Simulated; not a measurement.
# I(V) of Ru(0001) / 4.0 Å vacuum / Rh(111)

Wanted: I(V), the biased transmission and the potential profile of Ru(0001) / 4.0 Å vacuum / Rh(111).

Program: an electronic-structure code. Level of theory: plane-wave DFT, PBE, PAW files; density and current solved under bias between two reservoirs (Landauer), atoms on ideal sites; PAW set soft_1. Results are calculated unless marked as measured.

**1. The structure**

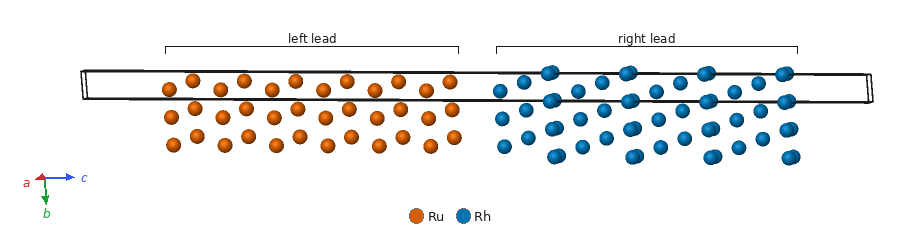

The cell as given, from the side, with the c axis across the page (ruthenium orange, rhodium blue). 1×3×1 cells are drawn. Some periodic images of atoms are drawn too.

The cell holds 24 atoms: 12 Ru and 12 Rh. Its edges and angles: a = 2.706 Å, b = 2.706 Å, c = 65.408 Å, α = 90.0°, β = 90.0°, γ = 120.0°. It derives from Ru and Rh. Regions: left lead, 12 atoms (12 Ru); right lead, 12 atoms (12 Rh). Vacuum lies along c.

**2. Under bias**

The density is solved on a 8×8 mesh with one point along the slab's normal, since vacuum closes the cell; the transmission takes a finer 18×18 mesh, because tunnelling weighs small parts of the zone. The current is taken at 300 K, and the energy step of 0.036 eV resolves that Fermi function; the density is filled with the wider smearing of 0.1 eV, which the coarser mesh needs. The outer part of each lead acts as a reservoir. Both signs of the bias are run because the two electrodes differ.

File input.yaml:

```yaml
crystal:
  lattice:
    - [2.7058, 0.0, 0.0]
    - [-1.3529, 2.3432915376, 0.0]
    - [0.0, 0.0, 65.4078939615]
  atoms:
    - { symbol: Ru, position: [0.3333333333, 0.6666666667, 0.1070207214] }
    - { symbol: Ru, position: [0.6666666667, 0.3333333333, 0.1397530091] }
    - { symbol: Ru, position: [0.3333333333, 0.6666666667, 0.1724852968] }
    - { symbol: Ru, position: [0.6666666667, 0.3333333333, 0.2052175844] }
    - { symbol: Ru, position: [0.3333333333, 0.6666666667, 0.2379498721] }
    - { symbol: Ru, position: [0.6666666667, 0.3333333333, 0.2706821597] }
    - { symbol: Ru, position: [0.3333333333, 0.6666666667, 0.3034144474] }
    - { symbol: Ru, position: [0.6666666667, 0.3333333333, 0.336146735] }
    - { symbol: Ru, position: [0.3333333333, 0.6666666667, 0.3688790227] }
    - { symbol: Ru, position: [0.6666666667, 0.3333333333, 0.4016113103] }
    - { symbol: Ru, position: [0.3333333333, 0.6666666667, 0.434343598] }
    - { symbol: Ru, position: [0.6666666667, 0.3333333333, 0.4670758856] }
    - { symbol: Rh, position: [0.3333333333, 0.6666666667, 0.5282305836] }
    - { symbol: Rh, position: [0.6666666667, 0.3333333333, 0.5613895559] }
    - { symbol: Rh, position: [0.0, 0.0, 0.5945485281] }
    - { symbol: Rh, position: [0.3333333333, 0.6666666667, 0.6277075004] }
    - { symbol: Rh, position: [0.6666666667, 0.3333333333, 0.6608664727] }
    - { symbol: Rh, position: [0.0, 0.0, 0.6940254449] }
    - { symbol: Rh, position: [0.3333333333, 0.6666666667, 0.7271844172] }
    - { symbol: Rh, position: [0.6666666667, 0.3333333333, 0.7603433895] }
    - { symbol: Rh, position: [0.0, 0.0, 0.7935023618] }
    - { symbol: Rh, position: [0.3333333333, 0.6666666667, 0.826661334] }
    - { symbol: Rh, position: [0.6666666667, 0.3333333333, 0.8598203063] }
    - { symbol: Rh, position: [0.0, 0.0, 0.8929792786] }
kpoints:
  mp_grid: { grid: [8, 8, 1] }
hamiltonian:
  xc: pbe
  pseudopotentials: { kind: paw, paw: { folder: soft_1 } }
scf:
  occupations: { method: fermi_dirac, width: 0.1 }
  max_iter: 80
output:
  current_voltage:
    leads: [[5, 7], [17, 18]]
    bias: [0.8, -0.8, 1.6, -1.6]
    kmesh: [18, 18]
    de: 0.036
    electrode_ends: [11, 12]
  write_potential: true
  write_density: true
  volumetric_format: npy
  elf: true
```

Launch:

```
$ dft run input.yaml --threads 4 --pin off --max-ram 15360MiB --backend cpu --events-out ev --progress --plain --runs-dir out
```

Numbers of over 12 decimals in the logs are rounded to 6 here.

The program printed:

```text
Engine: dft, aarch64-unknown-linux-gnu
Pseudopotentials: kind: paw
Pseudopotential: Ru, paw, valence charge 16, recommended cutoff 420 eV (normal), soft_1/Ru.paw
Pseudopotential: Rh, paw, valence charge 17, recommended cutoff 420 eV (normal), soft_1/Rh.paw
Functional definition: PBE
  parameter kappa = 0.804
  parameter beta = 0.066725
  exchange = pbe_x(kappa = kappa, mu = beta*pi^2/3)
  correlation = pbe_c(beta = beta)
Crystal: 24 atoms, lattice volume = 414.717 Å³
Basis set: ecut = 420 eV, 8193 PW (Γ)
Bands: 238, of which v1, the nominal top of the filled ones, is band 198 counted from 1 (197 counted from 0)
Symmetry: 6 space group operations
Space group: P3m1 (ITA 156), of the structure as read, at distance tolerance 7.5e-5 Å
k-points: 10 of 64 (time reversal used)
Non-local potential: Ru, projectors of the file, l = 0: 3, l = 1: 2, l = 2: 2, l = 3: 1
Non-local potential: Rh, projectors of the file, l = 0: 3, l = 1: 2, l = 2: 2, l = 3: 1
PAW form: soft (Blöchl's): semilocal exchange-correlation on the pseudo side does not see the compensation charge
PAW one-centre angular grid: Ru, 590 points (default); XC on 64 Gauss nodes
PAW one-centre angular grid: Rh, 590 points (default); XC on 64 Gauss nodes
Initial wavefunctions: pseudopotential atomic-orbital guess
Functional: x = pbe(κ = 0.804, μ = 0.219515), c = pbe(β = 0.066725)
SCF iter   1: F=—  HF=-147390.179802 eV  |F-HF|=—  |Δ(HF+E_count)|=         —  Δρ=1.03e-1  dr2=3.43e2  ethr=3.10e-3  ⟨swp⟩=6.5  Hψ=8448  notcnv=0  defer=9
preconditioner: auto → LDOS  [metal: Δε(μ)=0.014 eV  Ē_g=5.502 eV  σ=0.100 eV  W_gap=0.04  n_scr=98 (ndim 8)  ℏωp=26.0 eV  f_vac=0.182  D(μ)=25.70/eV (n_scr^D=314)  β→1.0]
SCF iter   2: F=—  HF=-147394.345041 eV  |F-HF|=—  |Δ(HF+E_count)|=    4.17e0  Δρ=1.19e-1  dr2=2.00e2  ethr=3.10e-3  ⟨swp⟩=3.5  Hψ=6388  notcnv=0  defer=50
SCF iter   3: F=—  HF=-147376.992839 eV  |F-HF|=—  |Δ(HF+E_count)|=    1.74e1  Δρ=1.08e-2  dr2=2.08e0  ethr=3.10e-3  ⟨swp⟩=2.2  Hψ=5165  notcnv=0  defer=69
SCF iter   4: F=—  HF=-147376.869894 eV  |F-HF|=—  |Δ(HF+E_count)|=   1.23e-1  Δρ=3.85e-3  dr2=4.65e-1  ethr=5.24e-4  ⟨swp⟩=2.1  Hψ=3758  notcnv=0  defer=69
SCF iter   5: F=—  HF=-147376.847856 eV  |F-HF|=—  |Δ(HF+E_count)|=   2.20e-2  Δρ=1.40e-3  dr2=2.08e-1  ethr=1.17e-4  ⟨swp⟩=2.0  Hψ=3310  notcnv=0  defer=69
SCF iter   6: F=—  HF=-147376.847944 eV  |F-HF|=—  |Δ(HF+E_count)|=   8.82e-5  Δρ=4.89e-4  dr2=1.57e-2  ethr=5.24e-5  ⟨swp⟩=1.5  Hψ=2464  notcnv=0  defer=69
SCF iter   7: F=—  HF=-147376.848004 eV  |F-HF|=—  |Δ(HF+E_count)|=   5.97e-5  Δρ=2.35e-4  dr2=4.89e-4  ethr=3.97e-6  ⟨swp⟩=2.1  Hψ=3459  notcnv=0  defer=69
SCF iter   8: F=—  HF=-147376.847995 eV  |F-HF|=—  |Δ(HF+E_count)|=   9.11e-6  Δρ=5.57e-5  dr2=7.28e-4  ethr=1.23e-7  ⟨swp⟩=2.9  Hψ=4811  notcnv=0  defer=69
SCF iter   9: F=—  HF=-147376.847988 eV  |F-HF|=—  |Δ(HF+E_count)|=   6.73e-6  Δρ=3.15e-5  dr2=3.82e-5  ethr=1.23e-7  ⟨swp⟩=1.3  Hψ=2318  notcnv=0  defer=69
SCF iter  10: F=—  HF=-147376.848437 eV  |F-HF|=—  |Δ(HF+E_count)|=   4.49e-4  Δρ=1.14e-5  dr2=2.75e-6  ethr=9.65e-9  ⟨swp⟩=1.9  Hψ=3125  notcnv=0  defer=69
SCF iter  11: F=—  HF=-147376.848437 eV  |F-HF|=—  |Δ(HF+E_count)|=   4.74e-9  Δρ=3.56e-6  dr2=1.03e-7  ethr=6.95e-10  ⟨swp⟩=2.1  Hψ=3493  notcnv=0  defer=69
SCF iter  12: F=-147376.848437 eV  HF=-147376.848437 eV  |F-HF|=3.49e-8  |Δ(HF+E_count)|=   2.07e-9  Δρ=1.43e-6  dr2=4.23e-8  ethr=2.53e-11  ⟨swp⟩=10.3  Hψ=6356  notcnv=0
SCF 1 converged in 12 iterations: F = -147376.848437 eV  dr2 = 4.23e-8
  greatest PAW one-centre occupation: 1.000 electrons in one spin orbital (limit 2), on the Rh atom at site 21 (counted from 0), in its partial waves of l = 0
bias +0 V, iteration  1: dr2 2.96e-1 eV, mean Fermi level 17.0260 eV
bias +0 V, iteration  2: dr2 1.07e-2 eV, mean Fermi level 17.0291 eV
bias +0 V, iteration  3: dr2 4.22e-4 eV, mean Fermi level 17.0267 eV
bias +0 V, iteration  4: dr2 5.79e-5 eV, mean Fermi level 17.0283 eV
bias +0 V, iteration  5: dr2 5.42e-6 eV, mean Fermi level 17.0287 eV
bias +0 V, iteration  6: dr2 1.13e-6 eV, mean Fermi level 17.0288 eV
bias +0 V, iteration  7: dr2 2.06e-7 eV, mean Fermi level 17.0289 eV
bias +0 V, iteration  8: dr2 1.99e-8 eV, mean Fermi level 17.0290 eV
bias +0.8 V, iteration  1: dr2 1.93e3 eV, mean Fermi level 17.1616 eV
bias +0.8 V, iteration  2: dr2 4.20e2 eV, mean Fermi level 17.1252 eV
bias +0.8 V, iteration  3: dr2 2.26e1 eV, mean Fermi level 17.0631 eV
bias +0.8 V, iteration  4: dr2 1.35e-1 eV, mean Fermi level 17.0576 eV
bias +0.8 V, iteration  5: dr2 6.40e-3 eV, mean Fermi level 17.0592 eV
bias +0.8 V, iteration  6: dr2 1.52e-3 eV, mean Fermi level 17.0605 eV
bias +0.8 V, iteration  7: dr2 2.65e-4 eV, mean Fermi level 17.0599 eV
bias +0.8 V, iteration  8: dr2 4.28e-5 eV, mean Fermi level 17.0601 eV
bias +0.8 V, iteration  9: dr2 3.04e-6 eV, mean Fermi level 17.0601 eV
bias +0.8 V, iteration 10: dr2 2.06e-7 eV, mean Fermi level 17.0601 eV
bias +0.8 V, iteration 11: dr2 1.92e-8 eV, mean Fermi level 17.0601 eV
bias -0.8 V, iteration  1: dr2 2.49e0 eV, mean Fermi level 17.0048 eV
bias -0.8 V, iteration  2: dr2 3.66e-2 eV, mean Fermi level 17.0107 eV
bias -0.8 V, iteration  3: dr2 1.99e-2 eV, mean Fermi level 17.0109 eV
bias -0.8 V, iteration  4: dr2 4.68e-3 eV, mean Fermi level 17.0093 eV
bias -0.8 V, iteration  5: dr2 4.01e-4 eV, mean Fermi level 17.0088 eV
bias -0.8 V, iteration  6: dr2 1.04e-5 eV, mean Fermi level 17.0095 eV
bias -0.8 V, iteration  7: dr2 2.47e-5 eV, mean Fermi level 17.0098 eV
bias -0.8 V, iteration  8: dr2 4.68e-7 eV, mean Fermi level 17.0095 eV
bias -0.8 V, iteration  9: dr2 1.57e-7 eV, mean Fermi level 17.0095 eV
bias -0.8 V, iteration 10: dr2 3.09e-8 eV, mean Fermi level 17.0095 eV
bias +1.6 V, iteration  1: dr2 3.33e0 eV, mean Fermi level 17.0804 eV
bias +1.6 V, iteration  2: dr2 4.73e-1 eV, mean Fermi level 17.0856 eV
bias +1.6 V, iteration  3: dr2 1.69e-1 eV, mean Fermi level 17.0863 eV
bias +1.6 V, iteration  4: dr2 1.17e-2 eV, mean Fermi level 17.0839 eV
bias +1.6 V, iteration  5: dr2 4.98e-3 eV, mean Fermi level 17.0822 eV
bias +1.6 V, iteration  6: dr2 8.78e-4 eV, mean Fermi level 17.0831 eV
bias +1.6 V, iteration  7: dr2 2.23e-4 eV, mean Fermi level 17.0839 eV
bias +1.6 V, iteration  8: dr2 3.05e-5 eV, mean Fermi level 17.0834 eV
bias +1.6 V, iteration  9: dr2 3.64e-5 eV, mean Fermi level 17.0829 eV
bias +1.6 V, iteration 10: dr2 1.04e-5 eV, mean Fermi level 17.0830 eV
bias +1.6 V, iteration 11: dr2 5.03e-7 eV, mean Fermi level 17.0831 eV
bias +1.6 V, iteration 12: dr2 1.60e-8 eV, mean Fermi level 17.0831 eV
bias -1.6 V, iteration  1: dr2 2.56e1 eV, mean Fermi level 17.0126 eV
bias -1.6 V, iteration  2: dr2 9.22e-1 eV, mean Fermi level 17.0236 eV
bias -1.6 V, iteration  3: dr2 7.87e-1 eV, mean Fermi level 17.0237 eV
bias -1.6 V, iteration  4: dr2 7.49e-2 eV, mean Fermi level 17.0238 eV
bias -1.6 V, iteration  5: dr2 2.50e-2 eV, mean Fermi level 17.0190 eV
bias -1.6 V, iteration  6: dr2 6.07e-3 eV, mean Fermi level 17.0181 eV
bias -1.6 V, iteration  7: dr2 5.77e-4 eV, mean Fermi level 17.0189 eV
bias -1.6 V, iteration  8: dr2 2.64e-4 eV, mean Fermi level 17.0191 eV
bias -1.6 V, iteration  9: dr2 2.00e-5 eV, mean Fermi level 17.0191 eV
bias -1.6 V, iteration 10: dr2 4.21e-6 eV, mean Fermi level 17.0191 eV
bias -1.6 V, iteration 11: dr2 1.20e-6 eV, mean Fermi level 17.0191 eV
bias -1.6 V, iteration 12: dr2 5.78e-7 eV, mean Fermi level 17.0191 eV
bias -1.6 V, iteration 13: dr2 8.29e-8 eV, mean Fermi level 17.0191 eV
transmission: 152 of 1517 steps passed
transmission: 304 of 1517 steps passed
[...]
transmission: 1554 of 1554 steps passed
WARN: The output density's exchange-correlation potential varies sharply where the density is thin. Do not read a vacuum level from v_tot or v_xc, or from such a field of the output density. On a cell that repeats whose density bears no net charge and no dipole along the vacuum's axis use v_es (v_loc + v_h of the components); under efield.dipole_correction with no amplitude use v_es + v_field, which holds any externa [...]
SCF converged after 12 iterations
Free energy (F): -147376.848437 eV
Harris-Foulkes:  -147376.848437 eV  (|F-HF|=3.49e-8)
Internal energy: -147375.856409 eV  (E = F + TS)
E sigma→0 (E₀):  -147376.352423 eV
Entropy (-TS):   -0.992028 eV (-41.335 meV/atom)
Fermi energy:    17.022476 eV
--- Per-component energies (eV) ---
  E_band       = -3966.122834
  E_kinetic    = 11963.466500
  E_local      = -737936.829520  (includes V_loc(G=0)·N_el)
  E_nonlocal   = 8534.386291
  E_hartree    = 362993.788501
  E_xc         = -4457.364740
  E_vxc        = -5612.771083  (∫ρ·V_xc dr)
  E_paw        = -85259.408757  (= ΣΔE_a)
  E_vpaw       = -6901.910692  (= ΣTr[D̂ρ^β])
  E_aug_tail   = 0.008403  (compensation charges beyond the density's cutoff)
  E_ewald      = 296786.096913
  E_smearing   = -0.992028  (= −TS)
  E_closure    = 0.000000  (closes the sum)
  Σ components = -147376.848437   (vs F -147376.848437, Δ=0.00e0)
--- Band table (eV; the first three rows and the last of 10) ---
  k-point 0: bands = [... 194 lower, 15.9967, 15.9967, 16.0211, 16.0211, 16.0343, 16.0343, 16.1877, 16.1877, ... 36 higher]
  k-point 1: bands = [... 194 lower, 15.6559, 15.6925, 15.8281, 15.8493, 15.9129, 15.9778, 16.0289, 16.0580, ... 36 higher]
  k-point 2: bands = [... 194 lower, 16.1542, 16.1742, 16.2344, 16.3059, 16.3105, 16.3896, 16.4272, 16.4553, ... 36 higher]
  k-point 9: bands = [... 194 lower, 17.2488, 17.3740, 17.3757, 17.4700, 17.4806, 17.5082, 17.5995, 17.6111, ... 36 higher]
--- Current–voltage curve ---
  leads      : [5, 7] from 7.00 to 30.55 and [17, 18] from 34.55 to 58.41 Å, reservoirs outside 21.99 and 43.23
  electrodes : end at 30.55 and 34.55 Å
  density    : 254 bands, filled at a thermal energy of 1.000e-1 eV; current at 300 K
  bias (V)   current (A)   every other point   every other energy   edges, levels   drop (V)   electrons moved   misfit (meV)   iterations
        +0      0.0000e0            0.0000e0             0.0000e0        0.0000e0     +0.000            0.00e0           66.1   8
      +0.8     1.6792e-5           1.5278e-5            1.6798e-5       3.2597e-8     +0.594           7.26e-3           88.4   11
      -0.8    -1.6591e-5          -1.6604e-5           -1.6593e-5       9.2382e-8     -0.657          -6.42e-3           56.2   10
      +1.6     2.6505e-5           2.3463e-5            2.6510e-5       1.8072e-7     +1.294           1.66e-2          131.2   12
      -1.6    -3.2578e-5          -3.2261e-5           -3.2599e-5       1.5625e-7     -1.341          -1.82e-2           55.8   13
  At 0 V the conductance is 2.2666e-5 S, 3.5748e14 S/m².
```

The job ended after 19 min (4 threads of Arm Neoverse V1, shared host; peak memory 3 GiB; 56 min of CPU time).

Numbers from this step:

```yaml
free_energy: -147376.8484 eV
energy_at_zero_smearing: -147376.3524 eV
fermi_energy: 17.02 eV
conductance_at_0_v: 3.57e14 S/m²
conductance_at_0_v_per_cell: 0.2925 G₀
current_at_0p8_v: 1.68e-5 A
voltage_drop_at_0p8_v: 0.5942 V
current_at_minus_0p8_v: -1.66e-5 A
voltage_drop_at_minus_0p8_v: -0.6571 V
current_at_1p6_v: 2.65e-5 A
voltage_drop_at_1p6_v: 1.294 V
current_at_minus_1p6_v: -3.26e-5 A
voltage_drop_at_minus_1p6_v: -1.341 V
cell_area: 6.340 Å²
i_v_at_the_lowest_positive_bias_per_cell: 0.2709 G₀
```

Cell area 6.340 Å². Table of current through one cell, I by bias:

```
bias (V)  current through one cell, I (μA)
   -1.60                             -32.6
   -0.80                             -16.6
    0.00                                 0
    0.80                              16.8
    1.60                              26.5
```

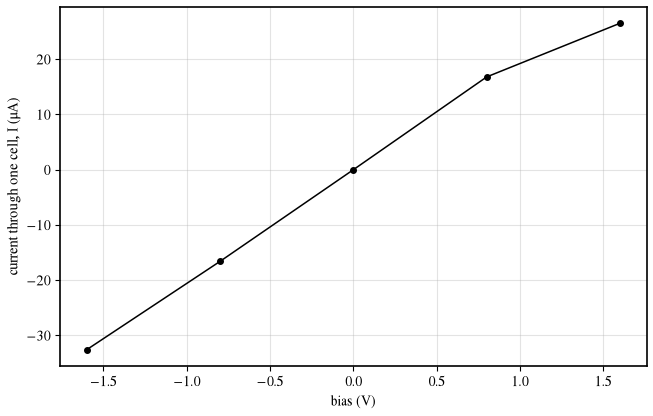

Current through one cell, I, plotted against bias.

Curves for up to five of the biases; the window between the two Fermi levels is ±V/2. The transmission per spin, zone mean by energy, zero at the mean Fermi level; read off at these points:

```
energy (eV)    0 V  0.8 V  -0.8 V  1.6 V  -1.6 V
      -1.00      -      -       -  0.237   0.197
      -0.80      -      -       -  0.220   0.181
      -0.60      -  0.229   0.237  0.178   0.246
      -0.40      -  0.294   0.249  0.216   0.222
      -0.36      -  0.317   0.274  0.251   0.212
      -0.32      -  0.323   0.294  0.228   0.215
      -0.20  0.240  0.276   0.271  0.199   0.230
      -0.11  0.275  0.248   0.247  0.287   0.257
       0.00  0.299  0.241   0.260  0.240   0.234
       0.14  0.281  0.294   0.279  0.235   0.252
       0.20  0.235  0.262   0.318  0.199   0.268
       0.40      -  0.209   0.294  0.178   0.305
       0.60      -  0.226   0.308  0.218   0.301
       0.65      -  0.215   0.346  0.202   0.316
       0.80      -      -       -  0.194   0.305
       1.00      -      -       -  0.235   0.291
```

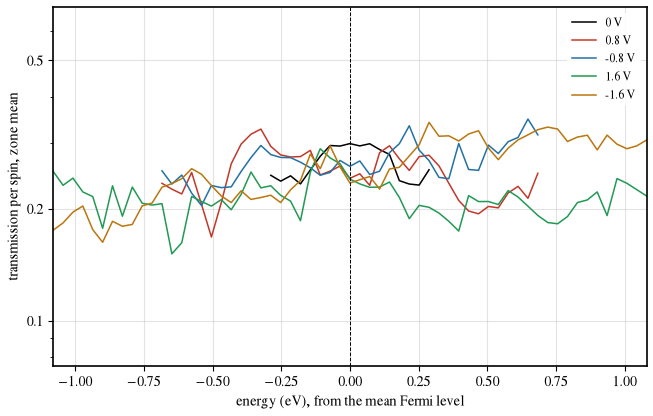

Transmission per spin, zone mean against energy.

Open channels of the leads at 0 V, zone mean against energy, zero at the Fermi level:

```
energy (eV)  channels left  channels right
     -0.288           1.34            1.74
     -0.252           1.34            1.72
     -0.216           1.38            1.65
     -0.180           1.41            1.63
     -0.144           1.52            1.70
     -0.108           1.45            1.67
     -0.072           1.45            1.61
     -0.036           1.43            1.74
      0.000           1.41            1.80
      0.036           1.41            1.80
      0.072           1.41            1.91
      0.108           1.41            1.94
      0.144           1.40            1.94
      0.180           1.28            1.94
      0.216           1.30            1.98
      0.252           1.30            1.91
      0.288           1.27            2.07
```

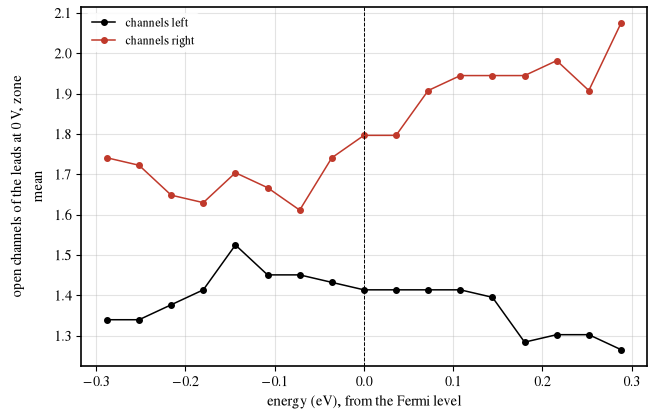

Open channels of the leads at 0 V, zone mean against energy.

The Hartree potential energy less that at 0 V, planar mean (0.8 V) oscillates, so the rows of the table below give means over windows of 5 Å about each position, cut where the curve ends. Its maxima inside the range that stand out by 2 % of the span (Å: eV): 6.1: 0.434, 24.6: 0.248, 28.0: 0.231, 30.6: 0.293, 38.0: -0.304, 39.8: -0.305, 42.1: -0.307, 44.3: -0.310, 46.5: -0.319, 48.5: -0.330, 50.7: -0.344. Its minima: 24.2: 0.229, 27.2: 0.213, 28.4: 0.208, 36.7: -0.348, 38.9: -0.337, 41.1: -0.347, 43.3: -0.337, 45.5: -0.349, 47.6: -0.352, 49.8: -0.361, 56.4: -0.369.

The Hartree potential energy less that at 0 V, planar mean by z; means over each step:

```
z (Å)  0.8 V (eV)  -0.8 V (eV)  1.6 V (eV)  -1.6 V (eV)
    0       0.132       -0.123       0.260       -0.214
    5       0.373       -0.362       0.740       -0.694
   10       0.426       -0.415       0.847       -0.804
   15       0.390       -0.386       0.797       -0.756
   20       0.319       -0.341       0.682       -0.684
   25       0.238       -0.291       0.539       -0.630
   30       0.195       -0.198       0.444       -0.533
   35      -0.288        0.278      -0.609        0.525
   40      -0.318        0.328      -0.685        0.649
   45      -0.328        0.340      -0.697        0.698
   50      -0.349        0.358      -0.720        0.751
   55      -0.364        0.375      -0.738        0.782
   60      -0.319        0.330      -0.644        0.691
   65     -0.0782       0.0869      -0.160        0.206
```

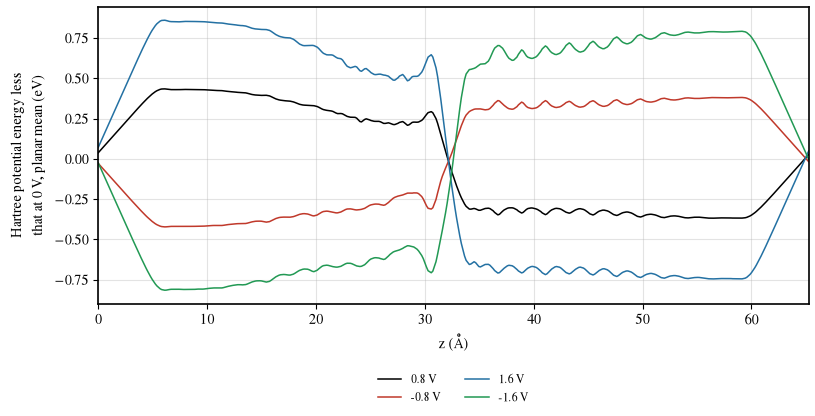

Hartree potential energy less that at 0 V, planar mean against z.

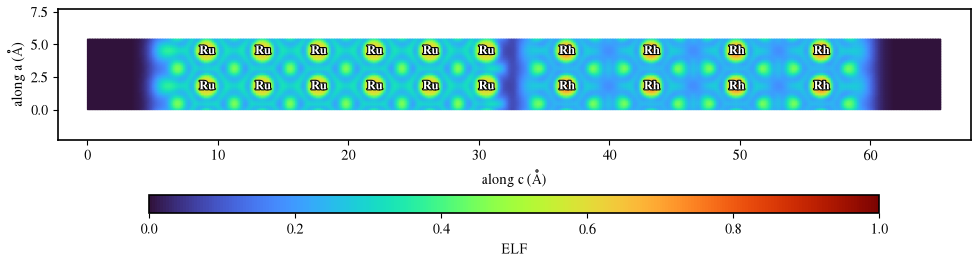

ELF in the ca plane at fractional y = 0.333, with atoms of Ru and Rh within 0.2 Å of it. It is the smooth field of the valence electrons, not physical close to the nuclei.

(Continued in part 2 of 2.)

[Logs are printed without paths, hosts, clocks, repeated set-up lines and the standing remarks that a program may print on its own settings, such as how far it seeks lower states.]

[Hosts, paths, dates, database ids (printed as entryN), source tags and the programs' standing remarks are cut or masked in the printed files.]
